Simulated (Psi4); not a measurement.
**Geometry relaxation, with input and output: GaNH$_{2}$F$_{2}$ (part 1 of 3)**

GaNH$_{2}$F$_{2}$, SMILES [NH2][Ga]([F])[F], computed with PBE0/def2-TZVPD, RKS (Psi4 1.11).

The geometry comes from this level: PBE0-D4/def2-TZVP.

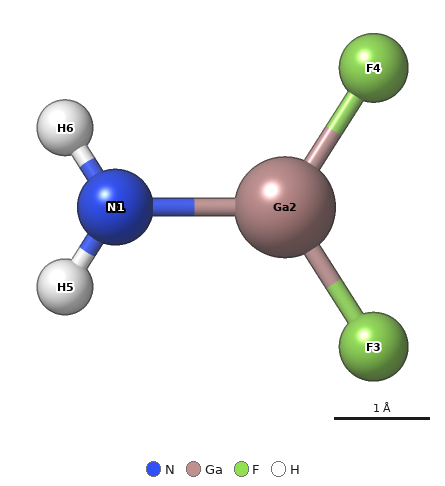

**Figure 1.** The structure as given in the input (ball-and-stick view, seen on its broad side; atoms are numbered from 1 in the order of the input). Sticks mark near contacts. Bond lengths as drawn: F–Ga 1.74 Å, Ga–N 1.79 Å and H–N 1.01 Å.

Key numbers:

```csv
quantity,value
outcome,converged
total energy,−2180.215742 hartree
basis functions,189
HOMO,−8.40 eV
LUMO,−1.45 eV
dipole moment,3.29 D
hardware,"1 thread of AMD EPYC (Zen 3), 128 GiB of memory available, shared host"
wall time,56 s
peak memory,1 GiB
```

Input file (f2gah2n.py):
```python
import psi4

psi4.set_memory('1600 MB')
psi4.set_num_threads(1)
psi4.core.set_output_file('output.dat', False)

with open('f2gah2n.xyz') as f:
    atoms = ''.join(f.readlines()[2:])
geom = psi4.geometry('0 1\n' + atoms + 'symmetry c1')

psi4.set_options({
    'basis': 'def2-TZVPD',
})

energy_value = psi4.optimize("pbe0", molecule=geom)
print(f'total energy {energy_value:.8f} hartree = {energy_value * 27.211386:.5f} eV')
print(geom.to_string(dtype='xyz', units='Angstrom'))
```

File f2gah2n.xyz:
```
6
F2GaH2N
N     -0.297500     0.963700    -0.172700
Ga     0.284200    -0.715300     0.042000
F      1.685000    -1.101600     0.997700
F     -0.455300    -2.067700    -0.763400
H      0.025100     1.704800     0.425700
H     -1.199500     1.152100    -0.575400
```

Run as:
```bash
python f2gah2n.py
```

What the program printed:
```
gradient() will perform analytic gradient computation.

   => Loading Basis Set <=

    Name: DEF2-TZVPD
    Role: ORBITAL
    Keyword: BASIS

         ---------------------------------------------------------
                                   SCF
                              RKS Reference
                        1 Threads,   1525 MiB Core
         ---------------------------------------------------------

  ==> Geometry <==

    Molecular point group: c1
    Full point group: C1

    Geometry (in Angstrom), charge = 0, multiplicity = 1:

       Center              X                  Y                   Z               Mass
    ------------   -----------------  -----------------  -----------------  -----------------
         N           -0.603349540411     1.721299217554    -0.211555984767    14.003074004430
         GA          -0.021649540411     0.042299217554     0.003144015233    68.925573500000
         F            1.379150459589    -0.344000782446     0.958844015233    18.998403162730
         F           -0.761149540411    -1.310100782446    -0.802255984767    18.998403162730
         H           -0.280749540411     2.462399217554     0.386844015233     1.007825032230
         H           -1.505349540411     1.909699217554    -0.614255984767     1.007825032230

  Running in c1 symmetry.

  Rotational constants: A =      0.20229  B =      0.19051  C =      0.09820 [cm^-1]
  Rotational constants: A =   6064.50525  B =   5711.32641  C =   2943.94754 [MHz]
  Nuclear repulsion =  296.371046276479149

  Charge       = 0
  Multiplicity = 1
  Electrons    = 58
  Nalpha       = 29
  Nbeta        = 29

  ==> Algorithm <==

  SCF Algorithm Type is DF.
  DIIS enabled.
  MOM disabled.
  Fractional occupation disabled.
  Guess Type is SAD.
  Energy threshold   = 1.00e-08
  Density threshold  = 1.00e-08
  Integral threshold = 1.00e-12

  ==> Primary Basis <==

  Basis Set: DEF2-TZVPD
    Blend: DEF2-TZVPD
    Number of shells: 69
    Number of basis functions: 189
    Number of Cartesian functions: 215
    Spherical Harmonics?: true
    Max angular momentum: 3

  ==> DFT Potential <==

   => LibXC <=

    Version 7.1.2

   => Composite Functional: PBE0 <=

    PBE0 Hyb-GGA Exchange-Correlation Functional

    Deriv               =              1
    GGA                 =           TRUE
    Meta                =          FALSE

    Exchange Hybrid     =           TRUE
    MP2 Hybrid          =          FALSE

   => Exchange Functionals <=

    0.7500   Perdew, Burke & Ernzerhof

   => Exact (HF) Exchange <=

    0.2500               HF

   => Correlation Functionals <=

    1.0000   Perdew, Burke & Ernzerhof

   => LibXC Density Thresholds  <==

    XC_HYB_GGA_XC_PBEH:  1.00E-15

   => Molecular Quadrature <=

    Radial Scheme          =       TREUTLER
    Pruning Scheme         =           NONE
    Nuclear Scheme         =       TREUTLER

    Blocking Scheme        =         OCTREE
    BS radius alpha        =              1
    Pruning alpha          =              1
    Radial Points          =             75
    Spherical Points       =            302
    Total Points           =         131501
    Total Blocks           =           1026
    Max Points             =            256
    Max Functions          =            184
    Weights Tolerance      =       1.00E-15

   => Loading Basis Set <=

    Name: (DEF2-TZVPD AUX)
    Role: JKFIT
    Keyword: DF_BASIS_SCF

  ==> Integral Setup <==

  DFHelper Memory: AOs need 0.149 GiB; user supplied 0.589 GiB.
  SCF_SUBTYPE=INCORE selected. In-core MEM_DF algorithm will be used.
  Using in-core AOs.

  ==> MemDFJK: Density-Fitted J/K Matrices <==

    J tasked:                   Yes
    K tasked:                   Yes
    wK tasked:                   No
    Memory [MiB]:               603
    Algorithm:                 Core
    Schwarz Cutoff:           1E-12
    Mask sparsity (%):       2.9450
    Fitting Condition:        1E-10

   => Auxiliary Basis Set <=

  Basis Set: (DEF2-TZVPD AUX)
    Blend: DEF2-UNIVERSAL-JKFIT
    Number of shells: 147
    Number of basis functions: 533
    Number of Cartesian functions: 690
    Spherical Harmonics?: true
    Max angular momentum: 5

  Cached 100.0% of DFT collocation blocks in 0.528 [GiB].

  Minimum eigenvalue in the overlap matrix is 2.1632786928E-04.
  Reciprocal condition number of the overlap matrix is 2.5308403492E-05.
    Using symmetric orthogonalization.

  ==> Pre-Iterations <==

  SCF Guess: Superposition of Atomic Densities via on-the-fly atomic UHF (no occupation information).

   -------------------------
    Irrep   Nso     Nmo
   -------------------------
     A        189     189
   -------------------------
    Total     189     189
   -------------------------

  ==> Iterations <==

                           Total Energy        Delta E     RMS |[F,P]|

   @DF-RKS iter SAD: -2176.56281062544258   -2.17656e+03   0.00000e+00
   @DF-RKS iter   1: -2178.35366659153624   -1.79086e+00   1.71978e-02 ADIIS/DIIS
   @DF-RKS iter   2: -2125.33730278973326    5.30164e+01   5.60735e-02 ADIIS/DIIS
   @DF-RKS iter   3: -2179.91904763700859   -5.45817e+01   6.00632e-03 ADIIS/DIIS
   @DF-RKS iter   4: -2180.08851802093068   -1.69470e-01   2.95150e-03 ADIIS/DIIS
   @DF-RKS iter   5: -2180.21028195192503   -1.21764e-01   6.20756e-04 ADIIS/DIIS
   @DF-RKS iter   6: -2180.21523812030819   -4.95617e-03   2.14799e-04 ADIIS/DIIS
   @DF-RKS iter   7: -2180.21564444823616   -4.06328e-04   9.51072e-05 DIIS
   @DF-RKS iter   8: -2180.21573751298865   -9.30648e-05   1.53755e-05 DIIS
   @DF-RKS iter   9: -2180.21573963095034   -2.11796e-06   1.01648e-06 DIIS
   @DF-RKS iter  10: -2180.21573964589606   -1.49457e-08   2.58063e-07 DIIS
   @DF-RKS iter  11: -2180.21573964690697   -1.01090e-09   3.90125e-08 DIIS
   @DF-RKS iter  12: -2180.21573964692925   -2.22826e-11   4.34593e-08 DIIS
   @DF-RKS iter  13: -2180.21573964695335   -2.41016e-11   4.78925e-09 DIIS
  Energy and wave function converged.

  ==> Post-Iterations <==

   Electrons on quadrature grid:
      Ntotal   =   57.9999413866 ; deviation = -5.861e-05

    Orbital Energies [Eh]
    ---------------------

    Doubly Occupied:

       1A   -372.934524     2A    -46.076284     3A    -40.792687
       4A    -40.787441     5A    -40.786660     6A    -24.737579
       7A    -24.737572     8A    -14.398441     9A     -5.597227
      10A     -3.872012    11A     -3.861748    12A     -3.859688
      13A     -1.180009    14A     -1.174921    15A     -0.924651
      16A     -0.895919    17A     -0.894257    18A     -0.892173
      19A     -0.883044    20A     -0.856199    21A     -0.528946
      22A     -0.520112    23A     -0.451137    24A     -0.444039
      25A     -0.426808    26A     -0.410139    27A     -0.404522
      28A     -0.401545    29A     -0.308786

    Virtual:

      30A     -0.053223    31A     -0.002409    32A      0.025117
      33A      0.041624    34A      0.061958    35A      0.070401
      36A      0.083729    37A      0.086391    38A      0.087641
      39A      0.092533    40A      0.120148    41A      0.126077
      42A      0.142721    43A      0.174603    44A      0.178110
      45A      0.181588    46A      0.193277    47A      0.208030
      48A      0.224091    49A      0.224521    50A      0.255427
      51A      0.255542    52A      0.273146    53A      0.279635
      54A      0.283241    55A      0.291473    56A      0.314651
      57A      0.322597    58A      0.325497    59A      0.325833
      60A      0.333585    61A      0.354206    62A      0.375296
      63A      0.413333    64A      0.464700    65A      0.474706
      66A      0.492406    67A      0.521993    68A      0.522210
      69A      0.540922    70A      0.568662    71A      0.572862
      72A      0.588310    73A      0.609348    74A      0.633269
      75A      0.638535    76A      0.674186    77A      0.676480
      78A      0.695621    79A      0.702389    80A      0.734042
      81A      0.757343    82A      0.790856    83A      0.794817
      84A      0.822668    85A      0.825009    86A      0.878296
      87A      0.898973    88A      0.924610    89A      0.937951
      90A      0.964920    91A      0.995468    92A      1.028742
      93A      1.035107    94A      1.092129    95A      1.093889
      96A      1.117651    97A      1.149702    98A      1.186185
      99A      1.209146   100A      1.236496   101A      1.245513
     102A      1.257327   103A      1.276342   104A      1.312018
     105A      1.332304   106A      1.387428   107A      1.426655
     108A      1.557428   109A      1.574840   110A      1.587276
     111A      1.655212   112A      1.866931   113A      1.939704
     114A      2.110265   115A      2.162799   116A      2.225586
     117A      2.297278   118A      2.297334   119A      2.304351
     120A      2.311832   121A      2.313804   122A      2.335283
     123A      2.351550   124A      2.383116   125A      2.384104
     126A      2.447576   127A      2.488010   128A      2.492179
     129A      2.500316   130A      2.541170   131A      2.730944
     132A      2.746860   133A      2.802922   134A      2.849763
     135A      2.861780   136A      2.961826   137A      3.255403
     138A      3.367825   139A      3.391316   140A      3.425228
     141A      3.511782   142A      3.629001   143A      3.670254
     144A      3.805882   145A      3.817311   146A      4.120199
     147A      4.202347   148A      4.231233   149A      4.231903
     150A      4.306973   151A      4.317513   152A      4.444141
     153A      4.461877   154A      4.529837   155A      4.784089
     156A      4.838735   157A      4.877253   158A      5.070957
     159A      5.111029   160A      5.351954   161A      5.804328
     162A      5.856844   163A      6.904180   164A      6.913060
     165A      6.913411   166A      6.914021   167A      6.915398
     168A      6.926358   169A      6.944934   170A      6.962279
     171A      6.996818   172A      7.004840   173A      7.013967
     174A      7.069084   175A      7.099311   176A      7.114683
     177A      8.513400   178A      8.520214   179A      8.530806
     180A      8.536529   181A      8.580550   182A      8.611892
     183A      8.632214   184A      8.782442   185A      8.957781
     186A      8.960938   187A     32.184080   188A     57.214055
     189A     57.272780

    Final Occupation by Irrep:
              A
    DOCC [    29 ]
    NA   [    29 ]
    NB   [    29 ]

  @DF-RKS Final Energy: -2180.21573964695335

   => Energetics <=

    Nuclear Repulsion Energy =            296.3710462764791487
    One-Electron Energy =               -3630.2279088026984937
    Two-Electron Energy =                1231.6876200699759920
    DFT Exchange-Correlation Energy =     -78.0464971907103546
    Empirical Dispersion Energy =           0.0000000000000000
    VV10 Nonlocal Energy =                  0.0000000000000000
    Total Energy =                      -2180.2157396469538071

Computation Completed

Properties will be evaluated at   0.000000,   0.000000,   0.000000 [a0]

Properties computed using the SCF density matrix

 Multipole Moments:

 ------------------------------------------------------------------------------------
     Multipole            Electronic (a.u.)      Nuclear  (a.u.)        Total (a.u.)
 ------------------------------------------------------------------------------------

 L = 1.  Multiply by 2.5417464519 to convert [e a0] to [Debye]
 Dipole X            :          1.5484586           -2.1139862           -0.5655277
 Dipole Y            :         -4.2223903            5.3773189            1.1549286
 Dipole Z            :          0.4353344           -0.3808689            0.0544656
 Magnitude           :                                                    1.2871085

 ------------------------------------------------------------------------------------

	total time  =         19 seconds =       0.32 minutes

         ------------------------------------------------------------
                                   SCF GRAD
         ------------------------------------------------------------

  ==> Geometry <==

    Molecular point group: c1
    Full point group: C1

    Geometry (in Angstrom), charge = 0, multiplicity = 1:

       Center              X                  Y                   Z               Mass
    ------------   -----------------  -----------------  -----------------  -----------------
         N           -0.603349540411     1.721299217554    -0.211555984767    14.003074004430
         GA          -0.021649540411     0.042299217554     0.003144015233    68.925573500000
         F            1.379150459589    -0.344000782446     0.958844015233    18.998403162730
         F           -0.761149540411    -1.310100782446    -0.802255984767    18.998403162730
         H           -0.280749540411     2.462399217554     0.386844015233     1.007825032230
         H           -1.505349540411     1.909699217554    -0.614255984767     1.007825032230

  Nuclear repulsion =  296.371046276479206

  ==> Basis Set <==

  Basis Set: DEF2-TZVPD
    Blend: DEF2-TZVPD
    Number of shells: 69
    Number of basis functions: 189
    Number of Cartesian functions: 215
    Spherical Harmonics?: true
    Max angular momentum: 3

  ==> DFJKGrad: Density-Fitted SCF Gradients <==

    Gradient:                    1
    J tasked:                  Yes
    K tasked:                  Yes
    wK tasked:                  No
    Integrals threads:           1
    Memory [MiB]:             1144
    Schwarz Cutoff:          1E-12
    Fitting Condition:       1E-10

   => Auxiliary Basis Set <=

  Basis Set: (DEF2-TZVPD AUX)
    Blend: DEF2-UNIVERSAL-JKFIT
    Number of shells: 147
    Number of basis functions: 533
    Number of Cartesian functions: 690
    Spherical Harmonics?: true
    Max angular momentum: 5

   => Molecular Quadrature <=

    Radial Scheme          =       TREUTLER
    Pruning Scheme         =           NONE
    Nuclear Scheme         =       TREUTLER

    Blocking Scheme        =         OCTREE
    BS radius alpha        =              1
    Pruning alpha          =              1
    Radial Points          =             75
    Spherical Points       =            302
    Total Points           =         131501
    Total Blocks           =           1026
    Max Points             =            256
    Max Functions          =            184
    Weights Tolerance      =       1.00E-15

  -Total Gradient:
     Atom            X                  Y                   Z
    ------   -----------------  -----------------  -----------------
       1       -0.000412040884     0.000693630191     0.000053126218
       2       -0.000040621322    -0.000046960058     0.000004054888
       3        0.000035131996     0.000149732445     0.000045958217
       4       -0.000077803588     0.000128529404    -0.000075338221
       5        0.000211283431    -0.000443129715    -0.000079354793
       6        0.000297502756    -0.000452433693     0.000029999367

	total time  =          6 seconds =       0.10 minutes

    			-----------------------------------------

    			 OPTKING 3.0: for geometry optimizations

    			        with contributions from

    			-----------------------------------------

	                            ===> Fragment 1 <==

	 Z (Atomic Numbers)          Masses                          Geom
	       7.000000            14.003074         -1.14016539  3.25278410 -0.39978287
	      31.000000            68.925573         -0.04091170  0.07993394  0.00594133
	       9.000000            18.998403          2.60621665 -0.65006727  1.81195259
	       9.000000            18.998403         -1.43836417 -2.47573168 -1.51604409
	       1.000000             1.007825         -0.53053974  4.65326013  0.73102924
	       1.000000             1.007825         -2.84469835  3.60880850 -1.16077558
```
